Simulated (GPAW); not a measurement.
# Work function of 1T-SrClBr monolayer at several levels, part 2 of 2

How far do functional and basis move the work function of 1T-SrClBr monolayer? Where a layer proves gapped, the work function hangs on where the smearing puts the Fermi level, and the band edges take its place.

GPAW 26.7.0; GPAW, PAW setups; layer in a repeated cell with vacuum, relaxation of atoms and in-plane cell (the session's first sound run).

So far, upper work function (eV): step 3 (plane waves, PBE) 4.90; step 5 (OptPBE vdW: xc = "optPBE-vdW", GPAW, PAW setups, GPAW) 4.96; step 6 (self-consistent run: xc = "vdW-DF2", GPAW, PAW setups, GPAW) 5.00; step 7 (self-consistent run: xc = "revPBE") 4.79; step 8 (self-consistent run: xc = "RPBE") 4.78.

## (9) Real-space grid: mode = "fd"

Level of this step: GPAW, PAW setups; slab in vacuum (GPAW).

A real-space grid is a second complete basis, so it checks the plane-wave result.

File run.py:

```python
import json
import numpy as np
from ase import Atoms
from gpaw import GPAW

slab = Atoms(
    ['Br', 'Sr', 'Cl'],
    positions=[
        [2.25845, 1.30392, 7.00000],
        [0.00000, -0.00000, 8.62728],
        [0.00000, 2.60783, 9.98532]],
    cell=[[4.51691, -0.0, 0.0], [-2.25845, 3.91176, 0.0], [0.0, 0.0, 16.9853]],
    pbc=[True, True, False])

slab.calc = GPAW(mode='fd', h=0.18, xc='PBE', kpts={'size': (9, 9, 1), 'gamma': True},
                 occupations={'name': 'fermi-dirac', 'width': 0.05}, nbands='160%',
                 convergence={'density': 1e-05}, maxiter=200,
                 poissonsolver={'dipolelayer': 'xy'},
                 symmetry={'tolerance': 1e-3}, txt='slab.txt')
result = {}
energy = slab.get_potential_energy()
fermi = slab.calc.get_fermi_level()
v = slab.calc.get_electrostatic_potential().mean((0, 1)) - fermi
n = slab.calc.get_pseudo_density().mean((0, 1))
L = slab.cell[2, 2]
z = np.arange(len(v)) * L / len(v)
low, high = slab.positions[:, 2].min(), slab.positions[:, 2].max()
below, above = np.interp([low - 4.8, high + 4.8], z, v)
slopes = [np.interp(x, z, np.gradient(v, z)) for x in (low - 4.8, high + 4.8)]
eps = np.array([[slab.calc.get_eigenvalues(k, s) for k in range(len(slab.calc.get_ibz_k_points()))]
                for s in range(slab.calc.get_number_of_spins())]) - fermi
top, bottom = eps[eps < 0].max(), eps[eps > 0].min()
dipole = slab.get_dipole_moment()[2]
print(f'energy {energy:.4f} eV, Fermi level {fermi:.4f} eV, dipole {dipole:.5f} e A')
print(f'potential 4.8 A off the faces, from the Fermi level: lower {below:.4f} eV, upper {above:.4f} eV')
print(f'slope of the potential there: lower {slopes[0]:.5f}, upper {slopes[1]:.5f} eV/A')
print(f'nearest levels on the mesh: {top:.4f} and {bottom:.4f} eV')
print('magnetic moment', round(slab.get_magnetic_moment(), 3))
result.update(energy=energy, fermi=fermi, dipole=dipole, below=below, above=above, slopes=slopes, edges=[top, bottom],
              z=z.tolist(), v=v.tolist(), n=n.tolist(), positions=slab.positions.tolist(),
              forces=slab.get_forces(apply_constraint=False).tolist(), moments=slab.get_magnetic_moments().tolist())
json.dump(result, open('result.json', 'w'))
```

The run is started by

```bash
> OMP_NUM_THREADS=1 OPENBLAS_NUM_THREADS=1 python run.py
```

What it wrote:

```text
energy -11.9135 eV, Fermi level -5.1451 eV, dipole 0.04206 e A
potential 4.8 A off the faces, from the Fermi level: lower 5.3605 eV, upper 4.9297 eV
slope of the potential there: lower -0.00003, upper 0.00002 eV/A
nearest levels on the mesh: -2.4926 and 2.8060 eV
magnetic moment 0.0
```

Elapsed: 2.4 min, on 1 thread of Intel Xeon Platinum 8259CL at 2.50GHz (Skylake/Cascade Lake), shared host; peak memory 0.42 GiB.

This step gave:

```yaml
dipole_along_the_normal: 0.04206 e·Å
levels_nearest_the_fermi_level_on_the_mesh: -2.493, 2.806 eV from the Fermi level
upper_work_function: 4.930 eV
lower_work_function: 5.360 eV
upper_ionisation_energy: 7.422 eV
```

The highest filled level lies 2.49 eV under the Fermi level, so the ionisation energy from the upper face is 4.930 + 2.49 = 7.422 eV, against 7.423 eV in the base run.

## (10) Atomic orbitals: mode = "lcao"

Atom-centred orbitals end a few angstrom from the surface, which tests how much the density's tail matters.

Edit run.py of step 9 so:

```diff
@@ -14,4 +14,4 @@
 
-slab.calc = GPAW(mode='fd', h=0.18, xc='PBE', kpts={'size': (9, 9, 1), 'gamma': True},
-                 occupations={'name': 'fermi-dirac', 'width': 0.05}, nbands='160%',
+slab.calc = GPAW(mode='lcao', basis='dzp', h=0.18, xc='PBE', kpts={'size': (9, 9, 1), 'gamma': True},
+                 occupations={'name': 'fermi-dirac', 'width': 0.05}, nbands='120%',
                  convergence={'density': 1e-05}, maxiter=200,
```

What it wrote:

```text
energy -11.4103 eV, Fermi level -5.0515 eV, dipole 0.04328 e A
potential 4.8 A off the faces, from the Fermi level: lower 5.2732 eV, upper 4.8299 eV
slope of the potential there: lower -0.00000, upper 0.00001 eV/A
nearest levels on the mesh: -2.6841 and 2.7165 eV
magnetic moment 0.0
```

Elapsed: 2.1 min, on 1 thread; peak memory 0.29 GiB.

This step gave:

* dipole along the normal: 0.04328 e·Å
* levels nearest the Fermi level on the mesh: -2.684, 2.717 eV from the Fermi level
* upper work function: 4.830 eV
* lower work function: 5.273 eV
* upper ionisation energy: 7.514 eV

The highest filled level lies 2.68 eV under the Fermi level, so the ionisation energy from the upper face is 4.830 + 2.68 = 7.514 eV, against 7.423 eV in the base run.

## (11) Cost and result by level

Times are for 1 thread of Intel Xeon Platinum 8259CL at 2.50GHz (Skylake/Cascade Lake), shared host. The runs compared:

```csv
no.,run,upper ionisation energy (eV),time,memory (GiB)
1,pw,7.423,47 s,0.22
2,LDA,7.623,45 s,0.21
3,optPBE vdW,7.596,67 s,0.4
4,vdW DF2,7.710,70 s,0.4
5,revPBE,7.341,52 s,0.22
6,RPBE,7.351,43 s,0.22
7,fd,7.422,2.4 min,0.42
8,lcao,7.514,2.1 min,0.29
```

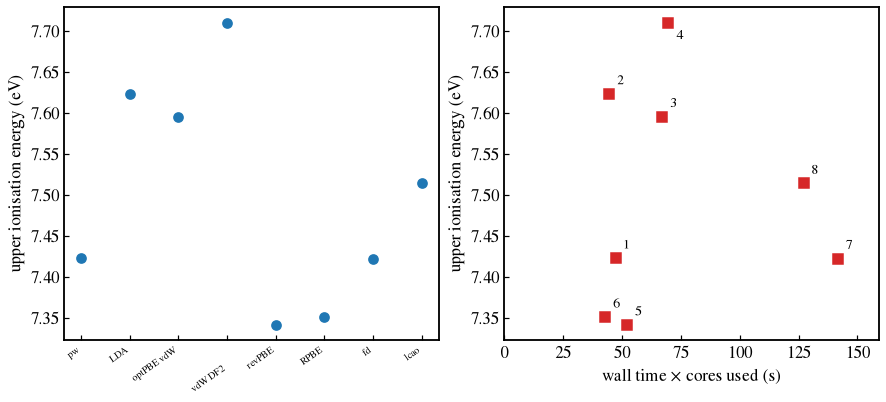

The series as plots; the last panel sets the first result against cost, with the runs numbered as in the table.

## (12) Side by side

Results and costs are gathered.

This step: comparison of work functions, dipole and cost (GPAW 26.7.0).

Ladder, by row:

```csv
step,code,"work function, upper (eV)","work function, lower (eV)",dipole (e Å),wall time (s),peak memory (GiB),threads
pw,GPAW,4.897,5.328,0.04204,47.33,0.22,1
LDA,GPAW,5.158,5.576,0.04079,44.69,0.21,1
optPBE-vdW,GPAW,4.956,5.4,0.04339,67.21,0.4,1
vdW-DF2,GPAW,4.997,5.438,0.04305,69.71,0.4,1
revPBE,GPAW,4.793,5.236,0.04327,52.41,0.22,1
RPBE,GPAW,4.782,5.226,0.04335,42.94,0.22,1
fd,GPAW,4.93,5.36,0.04206,141.9,0.42,1
lcao,GPAW,4.83,5.273,0.04328,127.2,0.29,1
```

## (13) Results

| Quantity | Value |
| --- | --- |
| work function, upper and lower face (Fermi level placed in the gap by the smearing) | 4.897 and 5.328 eV |
| ionisation energy from the upper face (highest filled level on the mesh) | 7.42 eV |
| electron affinity from the upper face (lowest empty Kohn-Sham level on the mesh) | 2.12 eV |
| dipole along the normal | 0.0420 e Å |

What this shows: With plane waves and PBE the ionisation energy from the upper face is 7.42 eV and the Kohn-Sham electron affinity 2.12 eV. The two faces differ by 0.43 eV, the step that the slab's dipole makes (e p/(ε0 A) gives 0.43 eV), so the dipole layer is needed. The levels nearest the Fermi level on the mesh lie 5.30 eV apart, so the slab is gapped there: the smearing puts the Fermi level inside the gap, and from either face the ionisation energy is the work function plus 2.5 eV. Both are Kohn-Sham levels on the mesh, and semilocal gaps are too small, so the affinity tends to come out too large and the ionisation energy too small. Work functions of a gapped slab move with the place of the Fermi level in the gap; over the runs without a planted fault the highest filled level on the mesh lies 7.34 (revPBE) to 7.71 eV (vdW-DF2) under the upper vacuum level. The starting lattice was a guess from atomic radii; the relaxation moved it by 9 %. The relaxation of atoms and cell ran in a fully periodic cell without the dipole layer, so the atoms of this polar layer felt a small spurious field. The layer's cell and atoms come from the relaxation; spin-orbit coupling and temperature are left out.

[Logs are printed without paths, hosts, clocks, repeated set-up lines and the standing remarks that a program may print on its own settings, such as how far it seeks lower states.]

[Hosts, paths, dates, database ids (printed as entryN), source tags and the programs' standing remarks are cut or masked in the printed files.]
